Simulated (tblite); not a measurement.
Geometry relaxation, with input and output: C2H10Ge2NO (part 1 of 4)

The run: geometry relaxation of C2H10Ge2NO, multiplicity 2, SMILES C[NH][Ge]([GeH3])[O]C. Method and program: GFN2-xTB geometry optimisation, gas phase (tblite 0.8.0).

It belongs to a series of runs on one base structure; here: H removed from Ge.

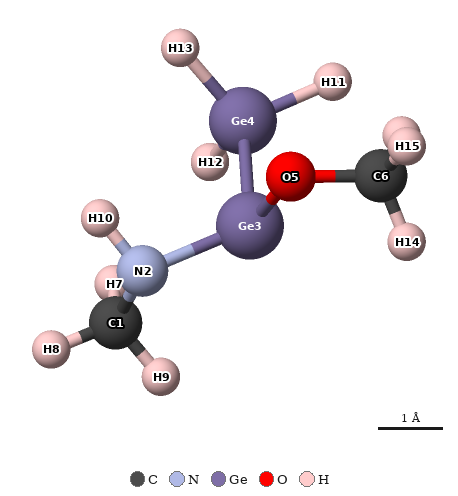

**Figure 1.** The starting structure (ball-and-stick view, seen at a tilt; atoms are numbered from 1 in the order of the input). Sticks mark near contacts.

**Results in brief**

```json
{"quantity": "outcome", "value": "converged"}
{"quantity": "total energy", "value": "−550.4799 eV"}
{"quantity": "hardware", "value": "1 CPU thread, shared host"}
{"quantity": "wall time", "value": "0.73 s"}
{"quantity": "peak memory", "value": "0.18 GiB"}
```

**Input**
```
{"job": {"kind": "relax", "xc": "GFN2-xTB", "basis": "xTB"}, "charge": 0, "multiplicity": 2}
C      2.385900    -0.539000    -0.936000
N      1.787500     0.498800    -0.093300
Ge    -0.062600     0.341200    -0.139000
Ge    -0.760700    -1.635800     0.992700
O     -0.811700     1.776700     0.663700
C     -2.114800     1.921600     0.143000
H      2.092800    -1.548700    -0.586900
H      3.490100    -0.447100    -0.900600
H      2.054700    -0.399800    -1.986600
H      2.077700     0.297300     0.906400
H     -2.309800    -1.741100     0.977700
H     -0.155300    -2.884700     0.296500
H     -0.268500    -1.586000     2.478400
H     -2.088500     2.104100    -0.954700
H     -2.584100     2.814200     0.625600
H     -2.740400     1.037300     0.400700
```

The first line tells a small driver script what to run in tblite; the rest is the geometry in Å.

Launch command:
```bash
OMP_NUM_THREADS=1 python <driver script> task.json out
```

**The program's output**
```
step      E/eV     max force
  0    -549.27823    1.942
  1    -549.43368    1.574
  2    -549.55209    1.000
  3    -549.62467    0.613
  4    -549.67868    0.721
  5    -549.73075    0.738
  6    -549.79149    0.856
  7    -549.85012    0.964
  8    -549.88481    0.738
  9    -549.95156    0.423
 10    -549.96774    0.465
 11    -549.99627    0.369
 12    -550.01768    0.310
 13    -550.03612    0.304
 14    -550.05110    0.394
 15    -550.07678    0.487
 16    -550.10104    0.410
 17    -550.12393    0.422
 18    -550.14087    0.383
 19    -550.15935    0.371
 20    -550.18004    0.423
 21    -550.20591    0.412
 22    -550.22203    0.371
 23    -550.23556    0.277
 24    -550.24315    0.206
 25    -550.25005    0.226
 26    -550.25692    0.263
 27    -550.26884    0.259
 28    -550.28201    0.255
 29    -550.29415    0.284
 30    -550.30397    0.332
 31    -550.31405    0.426
 32    -550.32377    0.270
 33    -550.33527    0.301
 34    -550.34708    0.320
 35    -550.35956    0.324
 36    -550.36734    0.270
 37    -550.37357    0.244
 38    -550.37896    0.211
 39    -550.38369    0.178
 40    -550.38661    0.149
 41    -550.38896    0.122
 42    -550.39101    0.120
 43    -550.39309    0.146
 44    -550.39444    0.124
 45    -550.39590    0.087
 46    -550.39688    0.074
 47    -550.39774    0.083
 48    -550.39870    0.117
 49    -550.40008    0.126
 50    -550.40173    0.101
 51    -550.40314    0.083
 52    -550.40407    0.066
 53    -550.40478    0.057
 54    -550.40552    0.070
 55    -550.40633    0.071
 56    -550.40707    0.062
 57    -550.40769    0.073
 58    -550.40835    0.073
 59    -550.40946    0.108
 60    -550.41160    0.203
 61    -550.41491    0.283
 62    -550.41949    0.290
 63    -550.42492    0.272
 64    -550.42886    0.167
 65    -550.43207    0.339
 66    -550.43596    0.182
 67    -550.44045    0.109
 68    -550.44458    0.139
 69    -550.44701    0.141
 70    -550.44923    0.116
 71    -550.45146    0.222
 72    -550.45456    0.137
 73    -550.45673    0.160
 74    -550.45900    0.173
 75    -550.46047    0.077
 76    -550.46145    0.074
 77    -550.46269    0.113
 78    -550.46377    0.081
 79    -550.46456    0.060
 80    -550.46505    0.054
 81    -550.46546    0.081
 82    -550.46600    0.048
 83    -550.46684    0.079
 84    -550.46740    0.083
 85    -550.46815    0.052
 86    -550.46879    0.074
 87    -550.46938    0.055
 88    -550.46985    0.071
 89    -550.47030    0.057
 90    -550.47088    0.055
 91    -550.47144    0.047
 92    -550.47192    0.052
 93    -550.47243    0.064
 94    -550.47296    0.056
 95    -550.47351    0.064
 96    -550.47395    0.056
 97    -550.47424    0.053
 98    -550.47447    0.042
 99    -550.47470    0.036
100    -550.47497    0.042
101    -550.47530    0.047
102    -550.47567    0.062
103    -550.47602    0.058
104    -550.47634    0.041
105    -550.47661    0.037
106    -550.47682    0.038
107    -550.47700    0.034
108    -550.47717    0.031
109    -550.47732    0.028
110    -550.47743    0.022
111    -550.47750    0.020
112    -550.47757    0.026
113    -550.47766    0.035
114    -550.47779    0.043
115    -550.47794    0.041
116    -550.47807    0.030
117    -550.47818    0.030
118    -550.47828    0.025
119    -550.47838    0.024
120    -550.47848    0.023
121    -550.47858    0.023
122    -550.47868    0.031
123    -550.47879    0.035
124    -550.47893    0.042
125    -550.47908    0.035
126    -550.47921    0.019
127    -550.47926    0.015
128    -550.47933    0.014
129    -550.47938    0.018
130    -550.47943    0.020
131    -550.47950    0.023
132    -550.47958    0.019
133    -550.47966    0.020
134    -550.47973    0.022
135    -550.47979    0.024
136    -550.47985    0.019
137    -550.47990    0.010
138    -550.47993    0.010
```

**Trajectory as extended XYZ (Å, eV, eV/Å), 50 of the 139 frames kept, from step=0 to step=138**
```
16
Properties=species:S:1:pos:R:3:forces:R:3 step=0 energy=-549.27823
C     2.3859   -0.5390   -0.9360    0.3440   0.0030  -0.0560
N     1.7875    0.4988   -0.0933    0.8920  -0.4500   1.5250
Ge   -0.0626    0.3412   -0.1390   -0.1680   0.5430  -1.8570
Ge   -0.7607   -1.6358    0.9927   -0.2660  -0.5720   0.7850
O    -0.8117    1.7767    0.6637   -0.1820   0.0680   0.0550
C    -2.1148    1.9216    0.1430   -0.5940   0.7280   0.4170
H     2.0928   -1.5487   -0.5869    0.2390   0.1530  -0.3540
H     3.4901   -0.4471   -0.9006   -0.5480  -0.0930  -0.0370
H     2.0547   -0.3998   -1.9866    0.1590  -0.0760   0.6640
H     2.0777    0.2973    0.9064   -0.1170   0.4960  -1.2690
H    -2.3098   -1.7411    0.9777    0.5770  -0.2830   0.1250
H    -0.1553   -2.8847    0.2965   -0.3880   0.2580   0.4220
H    -0.2685   -1.5860    2.4784   -0.3080  -0.4130  -0.3720
H    -2.0885    2.1041   -0.9547   -0.2070  -0.2380   0.6070
H    -2.5841    2.8142    0.6256    0.3620  -0.5630  -0.2700
H    -2.7404    1.0373    0.4007    0.2050   0.4390  -0.3850
16
Properties=species:S:1:pos:R:3:forces:R:3 step=3 energy=-549.62467
C     2.3985   -0.5383   -0.9218   -0.0190  -0.0580   0.1300
N     1.8139    0.4803   -0.0645   -0.4210   0.1270  -0.3530
Ge   -0.0639    0.3806   -0.2681    0.1500   0.2150  -0.5050
Ge   -0.7741   -1.6628    1.0353    0.1300   0.3490  -0.3020
O    -0.8253    1.7778    0.6630    0.1390  -0.2010  -0.1520
C    -2.1316    1.9450    0.1615    0.2620  -0.1610   0.0360
H     2.1112   -1.5457   -0.6123    0.0930  -0.3040  -0.0390
H     3.4731   -0.4534   -0.9036    0.4340  -0.0190   0.0110
H     2.0618   -0.3996   -1.9467   -0.0500   0.1130  -0.0410
H     2.0928    0.3187    0.8853    0.2510   0.1040   0.4470
H    -2.2720   -1.7663    0.9900   -0.0210  -0.2840   0.1620
H    -0.1854   -2.8689    0.3306   -0.1890  -0.0770   0.2540
H    -0.2914   -1.6193    2.4562   -0.0980  -0.2800   0.1580
H    -2.1071    2.0918   -0.9174   -0.1810   0.1100  -0.1570
H    -2.5739    2.8047    0.6239   -0.2080   0.4780   0.3230
H    -2.7343    1.0644    0.3764   -0.2740  -0.1130   0.0290
16
Properties=species:S:1:pos:R:3:forces:R:3 step=6 energy=-549.79149
C     2.4183   -0.5463   -0.8980    0.1330  -0.0520  -0.1770
N     1.7886    0.4611   -0.0568    0.0230  -0.6970   0.4970
Ge   -0.0433    0.4509   -0.4590   -0.0080   0.1600  -0.0060
Ge   -0.7644   -1.6247    1.0268    0.1560   0.4730  -0.1920
O    -0.8157    1.7460    0.6357   -0.0790  -0.1390  -0.2000
C    -2.1312    1.9588    0.1857   -0.2590   0.0800  -0.0960
H     2.1446   -1.5828   -0.6386    0.1370   0.1050   0.1180
H     3.5086   -0.4614   -0.9022   -0.0930   0.0520   0.1080
H     2.0644   -0.3841   -1.9167    0.1030  -0.0050  -0.1030
H     2.1313    0.3673    0.9020   -0.1740   0.3890  -0.3800
H    -2.2484   -1.8327    1.0260   -0.2520  -0.0620   0.0690
H    -0.2368   -2.8753    0.3951    0.1160  -0.3110  -0.0910
H    -0.3262   -1.6921    2.4642   -0.0040  -0.0590   0.1670
H    -2.1514    2.1015   -0.9021   -0.0650   0.2540   0.0060
H    -2.5800    2.8439    0.6620    0.2980  -0.3070   0.0110
H    -2.7659    1.0787    0.3636   -0.0310   0.1210   0.2700
16
Properties=species:S:1:pos:R:3:forces:R:3 step=8 energy=-549.88481
C     2.4385   -0.5562   -0.8884    0.0580  -0.0880  -0.1350
N     1.7651    0.4094   -0.0359   -0.0170  -0.7160   0.1770
Ge   -0.0268    0.5139   -0.5968   -0.0800   0.2250   0.1100
Ge   -0.7481   -1.5687    1.0074   -0.0150  -0.0480   0.1310
O    -0.8141    1.7129    0.6019   -0.3020  -0.0390  -0.1670
C    -2.1416    1.9687    0.1958   -0.1920  -0.0160  -0.1740
H     2.1778   -1.6054   -0.6506    0.1820   0.2370   0.1070
H     3.5328   -0.4637   -0.8941   -0.2620   0.1170   0.1500
H     2.0722   -0.3725   -1.9025    0.1980  -0.0990  -0.0560
H     2.1525    0.4228    0.9030   -0.1370   0.2420  -0.2340
H    -2.2460   -1.8851    1.0571   -0.0630   0.1580  -0.0100
H    -0.2678   -2.8980    0.4378    0.1840  -0.1030  -0.1670
H    -0.3520   -1.7490    2.4802    0.0020   0.1180  -0.0580
H    -2.1884    2.1252   -0.8925   -0.0420   0.2460   0.0670
H    -2.5690    2.8593    0.6937    0.4150  -0.4420  -0.0400
H    -2.7926    1.0954    0.3716    0.0710   0.2100   0.3000
16
Properties=species:S:1:pos:R:3:forces:R:3 step=11 energy=-549.99627
C     2.4536   -0.5757   -0.8957   -0.0470  -0.0050   0.2140
N     1.7112    0.2909   -0.0081   -0.2490   0.1150   0.0210
Ge   -0.0247    0.5727   -0.6550   -0.0370  -0.1690  -0.0650
Ge   -0.7402   -1.5518    1.0015   -0.0640  -0.3210  -0.0320
O    -0.8412    1.6862    0.5612    0.2290  -0.0230   0.0170
C    -2.1612    1.9616    0.1758    0.0250   0.1290   0.1860
H     2.2280   -1.6114   -0.6417    0.1560  -0.3140  -0.1150
H     3.5316   -0.4397   -0.8631    0.0740   0.1800   0.1200
H     2.1076   -0.3836   -1.9136    0.0810  -0.1340  -0.0120
H     2.1522    0.4903    0.8800   -0.0080   0.0060  -0.1770
H    -2.2561   -1.8855    1.0733    0.0730   0.1570  -0.0370
H    -0.2548   -2.9206    0.4358    0.0630   0.1590  -0.0470
H    -0.3639   -1.7576    2.4837    0.0280   0.1400  -0.0720
H    -2.2260    2.1802   -0.8944   -0.1700  -0.0520  -0.0440
H    -2.5096    2.8305    0.7244   -0.0210   0.2210   0.1380
H    -2.8140    1.1226    0.4235   -0.1330  -0.0900  -0.0940
16
Properties=species:S:1:pos:R:3:forces:R:3 step=14 energy=-550.05110
C     2.4546   -0.5894   -0.8764    0.0680  -0.1140  -0.0230
N     1.6540    0.2369    0.0078    0.2090  -0.0250  -0.1270
Ge   -0.0350    0.5771   -0.6944   -0.1390  -0.2520   0.0570
Ge   -0.7477   -1.5958    1.0026    0.1020   0.3190  -0.2080
O    -0.8361    1.6758    0.5432   -0.0340  -0.0290  -0.1740
C    -2.1666    1.9691    0.1849   -0.0090   0.0980   0.1300
H     2.2791   -1.6501   -0.6530    0.1530   0.0020  -0.0460
H     3.5307   -0.3996   -0.8266   -0.1470   0.1120   0.1850
H     2.1419   -0.4129   -1.9140    0.0110  -0.1010   0.1520
H     2.1482    0.5267    0.8418   -0.1770   0.0190  -0.1100
H    -2.2491   -1.8577    1.0736   -0.1360  -0.0310  -0.0220
H    -0.2352   -2.9087    0.4234    0.0560  -0.1570  -0.0690
H    -0.3652   -1.7371    2.4696    0.0570   0.0410   0.0490
H    -2.2683    2.2003   -0.8907   -0.0420  -0.1000   0.2760
H    -2.4768    2.8412    0.7583   -0.0600   0.1030   0.0310
H    -2.8360    1.1331    0.4375    0.0850   0.1140  -0.1010
16
Properties=species:S:1:pos:R:3:forces:R:3 step=17 energy=-550.12393
C     2.4670   -0.6249   -0.8545    0.1560   0.0600  -0.0930
N     1.6102    0.1726   -0.0060    0.0030  -0.1210   0.0050
Ge   -0.0811    0.5093   -0.7026   -0.2010  -0.3420  -0.1440
Ge   -0.7386   -1.5964    0.9589    0.0280   0.2130   0.0360
O    -0.8298    1.6642    0.4962   -0.1450   0.1520   0.0770
C    -2.1716    1.9950    0.2197   -0.0120  -0.0470  -0.0800
H     2.3703   -1.7033   -0.6684    0.0700   0.1240   0.2160
H     3.5071   -0.3248   -0.7435    0.1040  -0.1230   0.0110
H     2.1859   -0.4730   -1.8983   -0.0270  -0.0040  -0.0790
H     2.1052    0.5681    0.7778   -0.1350   0.0600   0.0540
H    -2.2678   -1.8164    1.0626    0.1130  -0.1100  -0.0600
H    -0.1920   -2.9191    0.3849   -0.1090  -0.0030   0.0680
H    -0.3491   -1.6880    2.4557   -0.0040   0.0130  -0.2580
H    -2.3256    2.2098   -0.8445    0.0520   0.1900   0.0020
H    -2.4490    2.8758    0.8065    0.0410  -0.1530  -0.0190
H    -2.8486    1.1600    0.4432    0.0660   0.0900   0.2630
16
Properties=species:S:1:pos:R:3:forces:R:3 step=20 energy=-550.18004
C     2.4976   -0.6474   -0.8485   -0.0460   0.1140   0.1870
N     1.5711    0.0857   -0.0066   -0.1150   0.1020  -0.0050
Ge   -0.1443    0.4197   -0.7261   -0.0370  -0.0970   0.0370
Ge   -0.7258   -1.5647    0.9229   -0.1060  -0.2960  -0.0260
O    -0.8433    1.6641    0.4557    0.2860  -0.1570  -0.0990
C    -2.1815    2.0097    0.2329    0.0180   0.0750   0.0690
H     2.4622   -1.7250   -0.6454    0.0400   0.0840   0.1450
H     3.5038   -0.2790   -0.6726    0.1940  -0.1310  -0.2020
H     2.2260   -0.5224   -1.9009    0.0960   0.0370   0.0300
H     2.0407    0.6142    0.7205   -0.2080  -0.1050  -0.1330
H    -2.2701   -1.7987    1.0472    0.2480  -0.0880  -0.0780
H    -0.1709   -2.9301    0.3630   -0.2270   0.3130   0.1710
H    -0.3366   -1.6463    2.4114    0.0390   0.0440  -0.1660
H    -2.3701    2.2575   -0.8127   -0.0300   0.1150  -0.1390
H    -2.4103    2.8768    0.8484   -0.0550   0.1060   0.0780
H    -2.8560    1.1949    0.4985   -0.0970  -0.1150   0.1320
16
Properties=species:S:1:pos:R:3:forces:R:3 step=23 energy=-550.23556
C     2.5155   -0.6468   -0.8290    0.0420  -0.0510  -0.0210
N     1.5376    0.0496   -0.0190   -0.0730   0.0160  -0.2180
Ge   -0.1957    0.3364   -0.7384    0.0660   0.1440   0.1090
Ge   -0.7335   -1.5789    0.9020   -0.0440   0.0460  -0.0320
O    -0.8300    1.6549    0.4224   -0.1310  -0.1100  -0.2180
C    -2.1807    2.0231    0.2479    0.0710  -0.0490   0.0040
H     2.5202   -1.7205   -0.6067   -0.0390   0.0180   0.0940
H     3.5259   -0.2721   -0.6579   -0.0480   0.0380  -0.0940
H     2.2606   -0.5484   -1.8915    0.1100   0.0100   0.1060
H     1.9723    0.6310    0.6791   -0.1060   0.0830   0.0930
H    -2.2350   -1.8050    1.0229   -0.1040  -0.1410  -0.0270
H    -0.1929   -2.8962    0.3735   -0.0490  -0.0970  -0.0160
H    -0.3213   -1.6126    2.3543    0.0890   0.0530   0.0850
H    -2.3946    2.2965   -0.7975   -0.0050  -0.0690   0.2010
H    -2.3956    2.8877    0.8792    0.1160   0.0170   0.0250
H    -2.8603    1.2102    0.5465    0.1050   0.0910  -0.0900
16
Properties=species:S:1:pos:R:3:forces:R:3 step=25 energy=-550.25005
C     2.5227   -0.6501   -0.8224   -0.0010   0.0220  -0.0110
N     1.5290    0.0466   -0.0337    0.0700   0.1440   0.0330
Ge   -0.2025    0.3275   -0.7408    0.0330   0.0350  -0.1320
Ge   -0.7373   -1.5757    0.8908   -0.0460   0.0240   0.1450
O    -0.8304    1.6415    0.3967   -0.0420   0.0700   0.0280
C    -2.1765    2.0272    0.2562   -0.0010  -0.0100  -0.0170
H     2.5323   -1.7192   -0.5921   -0.0440  -0.0480   0.1020
H     3.5301   -0.2691   -0.6618    0.0020   0.0870   0.0190
H     2.2758   -0.5525   -1.8803    0.0480  -0.0440  -0.1010
H     1.9462    0.6391    0.6712   -0.1290  -0.0130  -0.0120
H    -2.2333   -1.8212    1.0169   -0.1340  -0.1150  -0.0090
H    -0.2056   -2.8945    0.3791    0.0100  -0.1690  -0.0660
H    -0.3124   -1.6048    2.3485    0.0430   0.0680  -0.0180
H    -2.4026    2.3005   -0.7802   -0.0470   0.0190   0.0180
H    -2.3866    2.8953    0.8897    0.2100  -0.0840   0.0120
H    -2.8566    1.2185    0.5500    0.0290   0.0140   0.0090
```

Hardware: one thread of Arm Neoverse V2. The machine was shared with other jobs.
